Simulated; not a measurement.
## Frequency calculation, with input and output: C4H12Sn

C4H12Sn, computed with HF/STO-3G, RHF.

The geometry was optimised with HF/STO-3G. Figures and captions count atoms from 1; the log counts them from 0 in places.

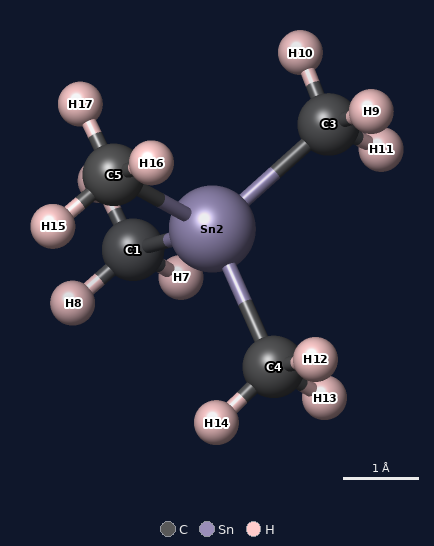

The structure (ball-and-stick view, seen at a tilt; atoms are numbered from 1 in the order of the input). Sticks mark near contacts.

**The input**
```yaml
crystal:
  periodic: [false, false, false]
  atoms:
    - {symbol: C, position_ang: [-0.443662, 0.832472, -1.888732]}
    - {symbol: Sn, position_ang: [0.000002, 0.000002, 0.000006]}
    - {symbol: C, position_ang: [2.048844, 0.276982, 0.427443]}
    - {symbol: C, position_ang: [-0.442008, -2.064320, -0.019395]}
    - {symbol: C, position_ang: [-1.163178, 0.954866, 1.480690]}
    - {symbol: H, position_ang: [-0.232863, 1.893196, -1.921874]}
    - {symbol: H, position_ang: [0.134228, 0.371490, -2.678801]}
    - {symbol: H, position_ang: [-1.486775, 0.710196, -2.148793]}
    - {symbol: H, position_ang: [2.319568, -0.135393, 1.390420]}
    - {symbol: H, position_ang: [2.319323, 1.324441, 0.445876]}
    - {symbol: H, position_ang: [2.682737, -0.199268, -0.308788]}
    - {symbol: H, position_ang: [-0.222760, -2.532996, 0.930838]}
    - {symbol: H, position_ang: [0.129990, -2.592523, -0.770720]}
    - {symbol: H, position_ang: [-1.486779, -2.251411, -0.229441]}
    - {symbol: H, position_ang: [-2.223313, 0.834737, 1.300820]}
    - {symbol: H, position_ang: [-0.964177, 0.559045, 2.467803]}
    - {symbol: H, position_ang: [-0.969195, 2.018482, 1.522659]}
basis:
  gaussian:
    orbitals: STO-3G
hamiltonian:
  xc: hf
phonons:
  temperatures: {t_min: 298.15, t_max: 298.15, t_step: 1}
```

Command:
```bash
dft run molecule.yaml --threads 1 --pin off --max-ram 3480MiB --events-out events.jsonl --progress --plain --runs-dir runs
```

**The program's output**
```
Functional definition: HF
  name "HF"
  exchange = exact_x
  correlation = 0
865 factors; integrals over basis functions are off by at most 1.3e-5 eV
mean field evaluation 1: about -166532.5381 eV, gradient 1.3e1 eV
mean field evaluation 2: about -166532.6644 eV, gradient 1.3e1 eV
mean field evaluation 4: about -166533.3778 eV, gradient 1.1e-1 eV
mean field evaluation 8: about -166533.3770 eV, gradient 1.4e-4 eV
mean field -166533.37695606 eV, -6119.9887227579 hartree, gradient 2.3e-5 eV, S^2 0.000000; 0 other end points of the search recorded, 0 dependent functions left out
the calculation of the forces begins
reference -166533.37695606 eV, -6119.9887227579 hartree; 43, 43 occupied and 16, 16 virtual orbitals, 865 factors
these checks for a lower state are left out or cut short: stability, starts, cluster_reference, orbital_swaps, neighbouring_geometries, increment
865 factors; integrals over basis functions are off by at most 1.3e-5 eV
mean field evaluation 16: about -166533.3767 eV, gradient 6.2e-7 eV
mean field -166533.37672982 eV, -6119.9887144438 hartree, gradient 7.1e-7 eV, S^2 0.000000; 0 other end points of the search recorded, 0 dependent functions left out
[... from here on the field's lines of each further geometry are left out, up to the last ...]
the calculation of the forces begins
reference -166533.37693648 eV, -6119.9887220383 hartree; 43, 43 occupied and 16, 16 virtual orbitals, 865 factors
these checks for a lower state are left out or cut short: stability, starts, cluster_reference, orbital_swaps, neighbouring_geometries, increment
865 factors; integrals over basis functions are off by at most 1.3e-5 eV
mean field -166533.37693556 eV, -6119.9887220047 hartree, gradient 7.1e-7 eV, S^2 0.000000; 0 other end points of the search recorded, 0 dependent functions left out
the calculation of the forces begins
reference -166533.37693556 eV, -6119.9887220047 hartree; 43, 43 occupied and 16, 16 virtual orbitals, 865 factors
Total energy: -166533.37695606 eV, -6119.9887227579 hartree
Atom 0 at    -0.443662     0.832472    -1.888732 Å, force    -0.000057     0.000176    -0.000422 eV/Å
Atom 1 at     0.000002     0.000002     0.000006 Å, force    -0.000028    -0.000002    -0.000002 eV/Å
Atom 2 at     2.048844     0.276982     0.427443 Å, force     0.000476     0.000085     0.000059 eV/Å
Atom 3 at    -0.442008    -2.064320    -0.019395 Å, force    -0.000079    -0.000464     0.000008 eV/Å
Atom 4 at    -1.163178     0.954866     1.480690 Å, force    -0.000252     0.000237     0.000314 eV/Å
Atom 5 at    -0.232863     1.893196    -1.921874 Å, force    -0.000087    -0.000335    -0.000211 eV/Å
Atom 6 at     0.134228     0.371490    -2.678801 Å, force    -0.000322     0.000253     0.000089 eV/Å
Atom 7 at    -1.486775     0.710196    -2.148793 Å, force     0.000309     0.000132    -0.000029 eV/Å
Atom 8 at     2.319568    -0.135393     1.390420 Å, force     0.000150     0.000168    -0.000328 eV/Å
Atom 9 at     2.319323     1.324441     0.445876 Å, force     0.000052    -0.000351     0.000055 eV/Å
Atom 10 at     2.682737    -0.199268    -0.308788 Å, force    -0.000071     0.000230     0.000310 eV/Å
Atom 11 at    -0.222760    -2.532996     0.930838 Å, force    -0.000256     0.000030    -0.000311 eV/Å
Atom 12 at     0.129990    -2.592523    -0.770720 Å, force    -0.000165    -0.000018     0.000365 eV/Å
Atom 13 at    -1.486779    -2.251411    -0.229441 Å, force     0.000370    -0.000179    -0.000057 eV/Å
Atom 14 at    -2.223313     0.834737     1.300820 Å, force     0.000298     0.000197     0.000197 eV/Å
Atom 15 at    -0.964177     0.559045     2.467803 Å, force    -0.000204     0.000164    -0.000223 eV/Å
Atom 16 at    -0.969195     2.018482     1.522659 Å, force    -0.000135    -0.000323     0.000187 eV/Å
Dipole moment:     0.000003     0.000002     0.000004 e Å
Vibrations: 77.33 79.28 79.34 79.44 171.13 171.14 182.95 182.95 182.95 607.54 624.23 624.24 624.24 883.85 883.86 883.86 977.23 977.23 977.36 977.38 977.38 1642.95 1642.95 1642.96 1653.50 1869.09 1869.10 1869.11 1870.42 1870.43 1872.73 1872.74 1872.74 3558.38 3558.38 3558.39 3558.44 3739.48 3739.49 3739.50 3740.17 3740.19 3740.20 3740.20 3740.20 cm⁻¹, zero-point energy 4.768845 eV
```

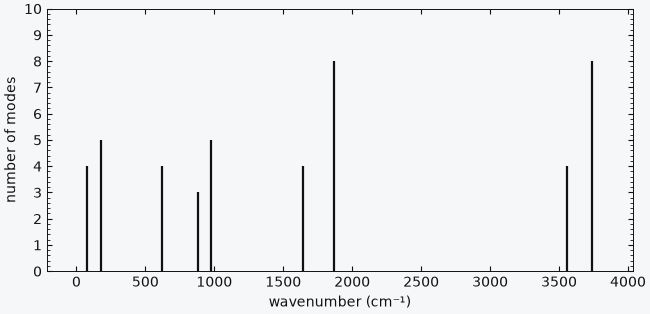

Harmonic vibrational wavenumbers from the force constants; neighbouring modes closer than 17 cm⁻¹ are counted in one stick. 45 modes from 77 to 3740 cm⁻¹, none imaginary.

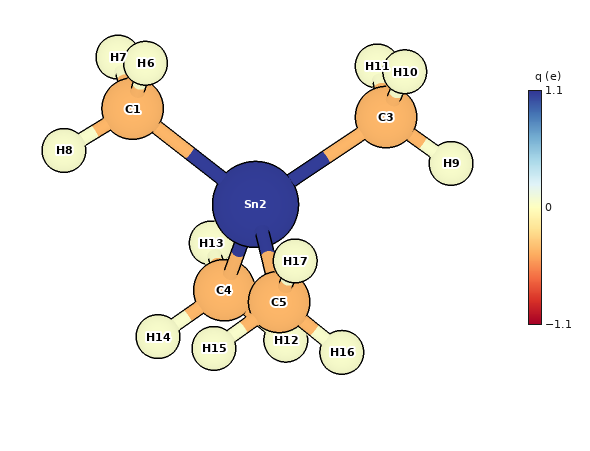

Mulliken charges, as the colour of each atom (ball-and-stick view, seen at a tilt; atoms are numbered from 1 in the order of the input). By element: C −0.40, Sn +1.07 and H +0.04 e.

**Key numbers**

| quantity | value |
| --- | --- |
| outcome | converged |
| total energy | −6119.988723 hartree |
| basis functions | 59 |
| largest force | 0.000 eV/Å |
| zero-point energy | 0.175252 hartree |
| dipole moment | 0.00 D |
| wavenumbers, lowest and highest | 77 and 3740 cm⁻¹ |
| hardware | 1 thread of Intel Xeon (Granite Rapids), 12 GiB of memory available, shared host |
| wall time | 2.8 min |
| peak memory | 0.17 GiB |
